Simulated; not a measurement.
# In13P13H32: single-point calculation

The run: single-point calculation of In13P13H32 (In13P13 wurtzite off sphere). Method and program: RKS B3LYP-D3-d4/def2-TZVP.

The geometry comes from this level: PBE-D4/def2-SVP.

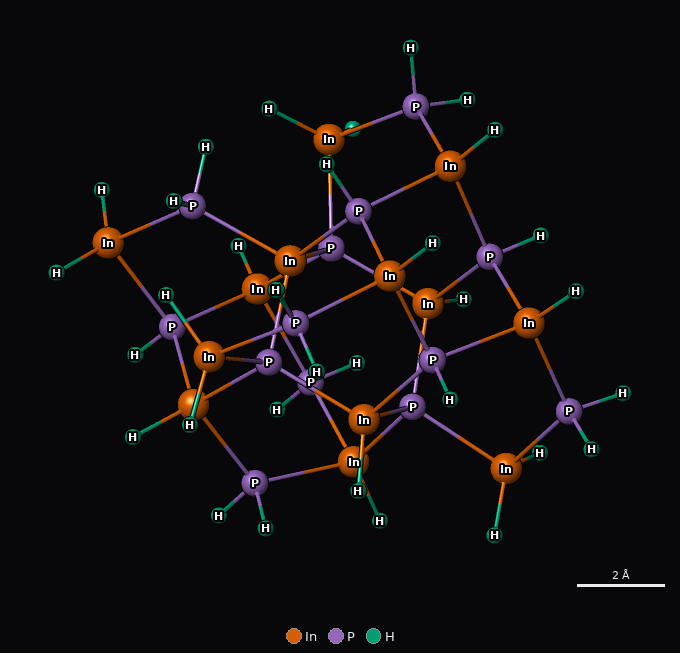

Figure 1. The structure (ball-and-stick view, seen at a tilt). Sticks mark near contacts.

**The input**
```yaml
crystal:
  periodic: [false, false, false]
  atoms:
    - {symbol: In, position_ang: [-4.030979, -2.345099, -3.394990]}
    - {symbol: P, position_ang: [-3.672524, -2.109083, -0.757724]}
    - {symbol: In, position_ang: [0.051692, -4.752447, -0.045226]}
    - {symbol: P, position_ang: [0.503921, -4.484822, 2.578367]}
    - {symbol: In, position_ang: [0.284424, -2.384516, -3.239733]}
    - {symbol: P, position_ang: [-1.799498, -1.043854, -3.937768]}
    - {symbol: P, position_ang: [0.438887, -2.255058, -0.682034]}
    - {symbol: In, position_ang: [-1.544678, -0.901198, 0.121465]}
    - {symbol: In, position_ang: [0.359581, -2.207367, 3.827283]}
    - {symbol: P, position_ang: [-1.597181, -0.923839, 2.720516]}
    - {symbol: In, position_ang: [-1.923651, 1.430852, -3.240383]}
    - {symbol: P, position_ang: [-1.737114, 1.494198, -0.682985]}
    - {symbol: In, position_ang: [-4.093903, 2.407442, -0.045572]}
    - {symbol: In, position_ang: [-1.736421, 1.413475, 3.825093]}
    - {symbol: P, position_ang: [-3.632615, 2.681889, 2.574073]}
    - {symbol: P, position_ang: [2.327423, -0.876270, -3.963450]}
    - {symbol: In, position_ang: [2.585868, -1.059959, 0.107221]}
    - {symbol: P, position_ang: [2.313687, -0.935557, 2.723463]}
    - {symbol: In, position_ang: [2.716566, 1.568806, -3.092372]}
    - {symbol: P, position_ang: [0.403472, 2.449193, -3.963863]}
    - {symbol: P, position_ang: [2.462677, 1.422423, -0.568766]}
    - {symbol: In, position_ang: [0.368741, 2.763198, 0.103969]}
    - {symbol: In, position_ang: [2.390617, 1.383713, 3.856277]}
    - {symbol: P, position_ang: [0.341727, 2.470923, 2.720976]}
    - {symbol: In, position_ang: [4.658210, 2.695888, 0.048964]}
    - {symbol: P, position_ang: [4.413540, 2.546284, 2.713771]}
    - {symbol: H, position_ang: [-3.787099, -4.025716, -3.752493]}
    - {symbol: H, position_ang: [-5.370125, -1.303108, -3.760799]}
    - {symbol: H, position_ang: [-3.753873, -3.371988, -0.091892]}
    - {symbol: H, position_ang: [-4.786664, -1.454865, -0.144888]}
    - {symbol: H, position_ang: [-1.664312, -5.059393, -0.111788]}
    - {symbol: H, position_ang: [1.342142, -5.748990, -0.643449]}
    - {symbol: H, position_ang: [-0.209197, -5.453238, 3.356967]}
    - {symbol: H, position_ang: [1.822896, -4.941992, 2.897382]}
    - {symbol: H, position_ang: [0.438647, -3.953544, -3.979777]}
    - {symbol: H, position_ang: [-1.754419, -1.015206, -5.371962]}
    - {symbol: H, position_ang: [0.314880, -2.309047, 5.561414]}
    - {symbol: H, position_ang: [-2.793792, -1.614277, 3.103113]}
    - {symbol: H, position_ang: [-3.207319, 2.347609, -3.978625]}
    - {symbol: H, position_ang: [-5.216910, 1.072922, -0.096103]}
    - {symbol: H, position_ang: [-4.319214, 4.015801, -0.660241]}
    - {symbol: H, position_ang: [-1.848728, 1.425344, 5.559033]}
    - {symbol: H, position_ang: [-4.825895, 2.557450, 3.357239]}
    - {symbol: H, position_ang: [-3.361221, 4.052976, 2.885313]}
    - {symbol: H, position_ang: [2.485109, -0.897563, -5.387720]}
    - {symbol: H, position_ang: [3.512358, -1.611785, -3.638808]}
    - {symbol: H, position_ang: [4.073481, -1.860851, -0.330115]}
    - {symbol: H, position_ang: [3.462574, -1.607019, 3.260197]}
    - {symbol: H, position_ang: [4.064492, 2.348832, -3.866948]}
    - {symbol: H, position_ang: [0.461773, 2.594844, -5.388372]}
    - {symbol: H, position_ang: [0.357871, 3.843523, -3.640929]}
    - {symbol: H, position_ang: [0.410592, 4.450900, -0.338166]}
    - {symbol: H, position_ang: [2.401916, 1.393210, 5.595764]}
    - {symbol: H, position_ang: [0.329743, 3.802011, 3.256675]}
    - {symbol: H, position_ang: [6.024082, 1.677748, -0.305262]}
    - {symbol: H, position_ang: [4.451522, 4.388660, -0.296803]}
    - {symbol: H, position_ang: [5.577065, 1.971088, 3.318737]}
    - {symbol: H, position_ang: [4.515146, 3.836487, 3.326725]}
basis:
  gaussian: {orbitals: def2-TZVP, fitting: {mean_field: def2-universal-jkfit}}
hamiltonian: {xc: {name: B3LYP-D3}, dispersion: d4}
scf: {omitted_lower_state_checks: [starts]}
```

Hardware: 11 CPU threads, shared host.

Launch command:
```bash
dft run in.yaml --threads 11 --pin off --events-out ev --progress --plain --max-ram 174080MiB --backend cuda --devices 0, --max-vram 75GiB
```

**What the program printed**
```
Error: YAML parse error: error: line 64 column 19: hamiltonian.xc: no functional is named "B3LYP-D3"; the names, which are not case-sensitive, are SVWN5, SPW92, PBE, PBE0, PBEsol, revPBE, revPBE0, RPBE, rPW86-PBE, HSE06, wPBEh, LC-wPBE, HISS, HF, BLYP, B3LYP, B3LYP5, BHLYP, CAM-B3LYP, r2SCAN, r2SCANh, r2SCAN0, r2SCAN50, B97, wB97, wB97X, wB97X-V, B97M-V, wB97M-V, B2PLYP, B2GP-PLYP, PBE0-DH, PBE-QIDH
  --> <input>:64:19
   |
62 | basis:
63 |   gaussian: {orbitals: def2-TZVP, fitting: {mean_field: def2-universal-jkfit}}
64 | hamiltonian: {xc: {name: B3LYP-D3}, dispersion: d4}
   |                   ^ hamiltonian.xc: no functional is named "B3LYP-D3"; the names, which are not case-sensitive, are SVWN5, SPW92, PBE, PBE0, PBEsol, revPBE, revPBE0, RPBE, rPW86-PBE, HSE06, wPBEh, LC-wPBE, HISS, HF, BLYP, B3LYP, B3LYP5, BHLYP, CAM-B3LYP, r2SCAN, r2SCANh, r2SCAN0, r2SCAN50, B97, wB97, wB97X, wB97X-V, B97M-V, wB97M-V, B2PLYP, B2GP-PLYP, PBE0-DH, PBE-QIDH
65 | scf: {omitted_lower_state_checks: [starts]}
   |
```

**Outcome**

- outcome: refused by the program

**What went wrong**

A setting was made wrong on purpose: method. The program refused the input: “YAML parse error: error: line 64 column 19: hamiltonian.xc: no functional is named "B3LYP-D3" …”

Cost: the run behind this (58 atoms in its input) lasted 0.05 s of wall time on one NVIDIA H100 GPU, with 11 threads of AMD EPYC 7R13. The machine was shared, and the program was a development build.
